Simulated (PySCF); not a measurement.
# CCl₃F: NMR shieldings

Wanted: NMR shieldings for CCl₃F (`FC(Cl)(Cl)Cl`).

Programs: PySCF 2.14.0, with routines of our own; each step states its level. All values are computed. Atoms count from 0.

### 1 The system as given

5 atoms, charge 0, multiplicity 1; geometry from: GFN2-xTB.

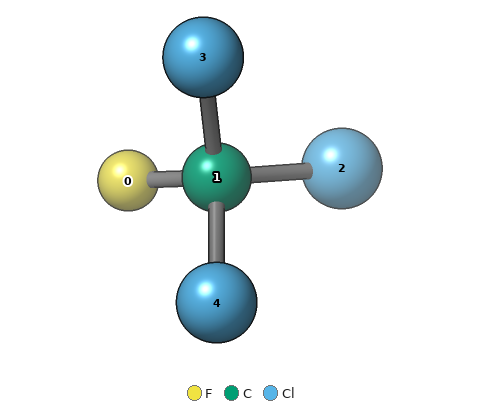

The starting geometry (fluorine yellow, carbon teal, chlorine blue).

### 2 NMR shieldings: PBE/x2c-SVPall-2c, spin–orbit

What the job is given:

```
{"job": {"xc": "PBE", "basis": "x2c-SVPall-2c", "rel": "so", "kind": "hnmr"}, "charge": 0, "multiplicity": 1}
F      0.060305    -0.141039     1.396058
C      0.004642    -0.006315     0.066724
Cl    -0.457934     1.660563    -0.312646
Cl     1.602752    -0.370613    -0.603874
Cl    -1.201142    -1.139743    -0.563447
```

With the program's defaults for keys left out, this is: PBE/x2c-SVPall-2c GIAO NMR shielding, X2C with spin-orbit coupling, screened-nuclear two-electron part, Gaussian nuclei, gas phase.

The run is started by

```console
$ OMP_NUM_THREADS=1 python heavy_run.py task.json out
```

One launch serves the whole session: the jobs run in the order shown.

Standard output:

```text
spin-free SCF
coarse grid: 7048 points
cycle   1  E = -1521.2887422388  dE =  6.740e-01  |g| = 7.647e-01  |ddm| = 2.495e+00
cycle   2  E = -1520.7053349372  dE =  5.834e-01  |g| = 1.888e+00  |ddm| = 1.961e+00
cycle   3  E = -1521.4093233155  dE = -7.040e-01  |g| = 9.221e-02  |ddm| = 1.428e+00
cycle   4  E = -1521.4099584437  dE = -6.351e-04  |g| = 6.501e-02  |ddm| = 1.364e-01
cycle   5  E = -1521.4107928884  dE = -8.344e-04  |g| = 2.665e-02  |ddm| = 7.775e-02
cycle   6  E = -1521.4109186271  dE = -1.257e-04  |g| = 1.568e-03  |ddm| = 2.323e-02
cycle   7  E = -1521.4109191873  dE = -5.602e-07  |g| = 4.124e-04  |ddm| = 2.068e-03
final grid: 58056 points
cycle   8  E = -1521.6276721406  dE = -1.236e-05  |g| = 8.285e-03  |ddm| = 1.581e-02
cycle   9  E = -1521.6276257043  dE =  4.644e-05  |g| = 1.764e-02  |ddm| = 1.856e-02
cycle  10  E = -1521.6276852525  dE = -5.955e-05  |g| = 1.284e-03  |ddm| = 1.287e-02
cycle  11  E = -1521.6276854870  dE = -2.345e-07  |g| = 5.752e-04  |ddm| = 1.794e-03
cycle  12  E = -1521.6276855611  dE = -7.409e-08  |g| = 3.704e-05  |ddm| = 5.471e-04
cycle  13  E = -1521.6276855613  dE = -2.242e-10  |g| = 7.131e-06  |ddm| = 3.559e-05
converged SCF energy = -1521.6276855613
two-component SCF
cycle   1  E = -1521.6262515803  dE = -1.522e+03  |FDS-SDF| = 2.142e-01
cycle   2  E = -1521.6280062698  dE = -1.755e-03  |FDS-SDF| = 1.901e-04
cycle   3  E = -1521.6280062524  dE =  1.741e-08  |FDS-SDF| = 3.083e-04
cycle   4  E = -1521.6280062730  dE = -2.064e-08  |FDS-SDF| = 7.460e-05
converged, E = -1521.6280062730

Field gradients (au) and densities at the nuclei (bohr^-3)
atom        Vxx        Vyy        Vzz        centre      nuclear mean
  0 F     -1.4061    -1.4071     2.8132        417.051        417.050
  1 C     -0.0530    -0.0532     0.1062        114.293        114.293
  2 Cl    -2.1630    -2.2504     4.4133       3056.406       3056.365
  3 Cl    -2.1630    -2.2502     4.4133       3056.406       3056.365
  4 Cl    -2.1632    -2.2494     4.4126       3056.406       3056.365

Core orbital energies (eV)
atom   shell        mean    spread
  2 Cl 1s        -2747.123   0.000
  2 Cl 2s         -251.610   0.000
  2 Cl 3s          -21.302   0.000
  2 Cl 2p1/2      -191.769   0.000
  2 Cl 2p3/2      -190.118   0.225
  3 Cl 1s        -2747.122   0.000
  3 Cl 2s         -251.609   0.000
  3 Cl 3s          -21.301   0.000
  3 Cl 2p1/2      -191.768   0.000
  3 Cl 2p3/2      -190.116   0.225
  4 Cl 1s        -2747.122   0.000
  4 Cl 2s         -251.609   0.000
  4 Cl 3s          -21.302   0.000
  4 Cl 2p1/2      -191.768   0.000
  4 Cl 2p3/2      -190.116   0.225

Shielding tensors (ppm)
atom      isotropic    diamagn.    paramagn.     s11        s22        s33       span
  0 F       178.57      465.85     -287.28     173.26     173.30     189.15      15.89
  1 C        65.58      238.04     -172.46      59.17      59.22      78.36      19.19
  2 Cl      363.91     1127.41     -763.50      74.06     124.08     893.59     819.54
  3 Cl      363.75     1127.41     -763.66      73.80     123.81     893.63     819.84
  4 Cl      363.90     1127.42     -763.51      74.22     123.93     893.55     819.33
```

Wall time 8 s (1 thread of Intel Xeon 6975P-C, shared host); peak memory 0.52 GiB.

Key values:

```
                       quantity       value
energy from spin-orbit coupling  -0.0003 Eh
```

### 3 NMR shieldings: PBE/x2c-SVPall-2c, spin-free

What the job is given:

```
{"job": {"xc": "PBE", "basis": "x2c-SVPall-2c", "rel": "sf", "kind": "hnmr"}, "charge": 0, "multiplicity": 1}
F      0.060305    -0.141039     1.396058
C      0.004642    -0.006315     0.066724
Cl    -0.457934     1.660563    -0.312646
Cl     1.602752    -0.370613    -0.603874
Cl    -1.201142    -1.139743    -0.563447
```

Method: PBE/x2c-SVPall-2c GIAO NMR shielding, spin-free X2C, Gaussian nuclei, gas phase.

Standard output:

```text
spin-free SCF
coarse grid: 7048 points
cycle   1  E = -1521.2887422388  dE =  6.740e-01  |g| = 7.647e-01  |ddm| = 2.495e+00
cycle   2  E = -1520.7053349372  dE =  5.834e-01  |g| = 1.888e+00  |ddm| = 1.961e+00
cycle   3  E = -1521.4093233155  dE = -7.040e-01  |g| = 9.221e-02  |ddm| = 1.428e+00
cycle   4  E = -1521.4099584437  dE = -6.351e-04  |g| = 6.501e-02  |ddm| = 1.364e-01
cycle   5  E = -1521.4107928884  dE = -8.344e-04  |g| = 2.665e-02  |ddm| = 7.775e-02
cycle   6  E = -1521.4109186271  dE = -1.257e-04  |g| = 1.568e-03  |ddm| = 2.323e-02
cycle   7  E = -1521.4109191873  dE = -5.602e-07  |g| = 4.124e-04  |ddm| = 2.068e-03
final grid: 58056 points
cycle   8  E = -1521.6276721406  dE = -1.236e-05  |g| = 8.285e-03  |ddm| = 1.581e-02
cycle   9  E = -1521.6276257043  dE =  4.644e-05  |g| = 1.764e-02  |ddm| = 1.856e-02
cycle  10  E = -1521.6276852525  dE = -5.955e-05  |g| = 1.284e-03  |ddm| = 1.287e-02
cycle  11  E = -1521.6276854870  dE = -2.345e-07  |g| = 5.752e-04  |ddm| = 1.794e-03
cycle  12  E = -1521.6276855611  dE = -7.409e-08  |g| = 3.704e-05  |ddm| = 5.471e-04
cycle  13  E = -1521.6276855613  dE = -2.242e-10  |g| = 7.131e-06  |ddm| = 3.559e-05
converged SCF energy = -1521.6276855613
check of the scalar solution
cycle   1  E = -1521.6276855613  dE = -1.522e+03  |FDS-SDF| = 7.131e-06
cycle   2  E = -1521.6276855613  dE =  5.457e-12  |FDS-SDF| = 7.787e-06
converged, E = -1521.6276855613

Field gradients (au) and densities at the nuclei (bohr^-3)
atom        Vxx        Vyy        Vzz        centre      nuclear mean
  0 F     -1.4061    -1.4072     2.8133        417.051        417.050
  1 C     -0.0530    -0.0532     0.1062        114.292        114.292
  2 Cl    -2.1632    -2.2507     4.4139       3056.412       3056.371
  3 Cl    -2.1633    -2.2505     4.4138       3056.412       3056.371
  4 Cl    -2.1635    -2.2497     4.4132       3056.411       3056.370

Core orbital energies (eV)
atom   shell        mean    spread
  2 Cl 1s        -2747.122   0.000
  2 Cl 2s         -251.609   0.000
  2 Cl 3s          -21.302   0.000
  2 Cl 2p         -190.667   0.367
  3 Cl 1s        -2747.121   0.000
  3 Cl 2s         -251.608   0.000
  3 Cl 3s          -21.302   0.000
  3 Cl 2p         -190.666   0.367
  4 Cl 1s        -2747.120   0.000
  4 Cl 2s         -251.608   0.000
  4 Cl 3s          -21.302   0.000
  4 Cl 2p         -190.666   0.367

Shielding tensors (ppm)
atom      isotropic    diamagn.    paramagn.     s11        s22        s33       span
  0 F       176.41      467.60     -291.19     169.24     169.29     190.70      21.45
  1 C        37.52      238.45     -200.93      37.07      37.13      38.36       1.28
  2 Cl      372.97     1145.74     -772.77      75.21     125.69     918.03     842.82
  3 Cl      372.81     1145.74     -772.93      74.94     125.41     918.07     843.12
  4 Cl      372.97     1145.75     -772.78      75.38     125.55     917.98     842.60
```

Wall time 3.5 s (1 thread of Intel Xeon 6975P-C, shared host); peak memory 0.52 GiB.

### 4 NMR shieldings: PBE/x2c-SVPall-2c in water, spin–orbit

What the job is given:

```
{"job": {"xc": "PBE", "basis": "x2c-SVPall-2c", "rel": "so", "solvent": "water", "kind": "hnmr"}, "charge": 0, "multiplicity": 1}
F      0.060305    -0.141039     1.396058
C      0.004642    -0.006315     0.066724
Cl    -0.457934     1.660563    -0.312646
Cl     1.602752    -0.370613    -0.603874
Cl    -1.201142    -1.139743    -0.563447
```

With the program's defaults for keys left out, this is: PBE/x2c-SVPall-2c GIAO NMR shielding, X2C with spin-orbit coupling, screened-nuclear two-electron part, Gaussian nuclei, IEF-PCM water.

Standard output:

```text
spin-free SCF
coarse grid: 7048 points
cycle   1  E = -1521.2907877687  dE =  6.726e-01  |g| = 7.572e-01  |ddm| = 2.494e+00
cycle   2  E = -1520.7513746162  dE =  5.394e-01  |g| = 1.822e+00  |ddm| = 1.909e+00
cycle   3  E = -1521.4107989998  dE = -6.594e-01  |g| = 7.589e-02  |ddm| = 1.364e+00
cycle   4  E = -1521.4114017392  dE = -6.027e-04  |g| = 4.417e-02  |ddm| = 1.085e-01
cycle   5  E = -1521.4117770414  dE = -3.753e-04  |g| = 2.076e-02  |ddm| = 5.270e-02
cycle   6  E = -1521.4118531237  dE = -7.608e-05  |g| = 1.237e-03  |ddm| = 1.791e-02
cycle   7  E = -1521.4118534692  dE = -3.455e-07  |g| = 2.997e-04  |ddm| = 1.485e-03
final grid: 58056 points
cycle   8  E = -1521.6286073378  dE = -1.282e-05  |g| = 8.102e-03  |ddm| = 1.578e-02
cycle   9  E = -1521.6285655581  dE =  4.178e-05  |g| = 1.681e-02  |ddm| = 1.791e-02
cycle  10  E = -1521.6286199848  dE = -5.443e-05  |g| = 1.203e-03  |ddm| = 1.220e-02
cycle  11  E = -1521.6286201981  dE = -2.132e-07  |g| = 4.553e-04  |ddm| = 1.585e-03
cycle  12  E = -1521.6286202435  dE = -4.548e-08  |g| = 4.264e-05  |ddm| = 4.331e-04
cycle  13  E = -1521.6286202439  dE = -3.406e-10  |g| = 7.721e-06  |ddm| = 4.290e-05
converged SCF energy = -1521.6286202439
two-component SCF
cycle   1  E = -1521.6271862830  dE = -1.522e+03  |FDS-SDF| = 2.142e-01
cycle   2  E = -1521.6289408359  dE = -1.755e-03  |FDS-SDF| = 1.854e-04
cycle   3  E = -1521.6289408221  dE =  1.381e-08  |FDS-SDF| = 2.794e-04
cycle   4  E = -1521.6289408389  dE = -1.672e-08  |FDS-SDF| = 7.257e-05
converged, E = -1521.6289408389

Field gradients (au) and densities at the nuclei (bohr^-3)
atom        Vxx        Vyy        Vzz        centre      nuclear mean
  0 F     -1.4054    -1.4063     2.8116        417.041        417.040
  1 C     -0.0544    -0.0546     0.1090        114.294        114.293
  2 Cl    -2.1624    -2.2491     4.4116       3056.411       3056.370
  3 Cl    -2.1628    -2.2489     4.4117       3056.411       3056.369
  4 Cl    -2.1628    -2.2482     4.4110       3056.410       3056.369

Core orbital energies (eV)
atom   shell        mean    spread
  2 Cl 1s        -2747.098   0.000
  2 Cl 2s         -251.583   0.000
  2 Cl 3s          -21.272   0.000
  2 Cl 2p1/2      -191.743   0.000
  2 Cl 2p3/2      -190.091   0.224
  3 Cl 1s        -2747.096   0.000
  3 Cl 2s         -251.582   0.000
  3 Cl 3s          -21.271   0.000
  3 Cl 2p1/2      -191.741   0.000
  3 Cl 2p3/2      -190.090   0.224
  4 Cl 1s        -2747.096   0.000
  4 Cl 2s         -251.582   0.000
  4 Cl 3s          -21.271   0.000
  4 Cl 2p1/2      -191.741   0.000
  4 Cl 2p3/2      -190.089   0.224

Shielding tensors (ppm)
atom      isotropic    diamagn.    paramagn.     s11        s22        s33       span
  0 F       180.74      465.93     -285.19     175.37     175.43     191.41      16.04
  1 C        65.58      238.07     -172.49      59.19      59.24      78.30      19.11
  2 Cl      365.72     1127.38     -761.66      76.69     125.02     895.45     818.77
  3 Cl      365.51     1127.38     -761.88      76.36     124.66     895.50     819.14
  4 Cl      365.67     1127.39     -761.72      76.79     124.82     895.41     818.62
```

It took 8 s on 1 thread of Intel Xeon 6975P-C, shared host; peak memory 0.53 GiB.

In short:

```
                       quantity       value
energy from spin-orbit coupling  -0.0003 Eh
```

[end of part 1 of 2]
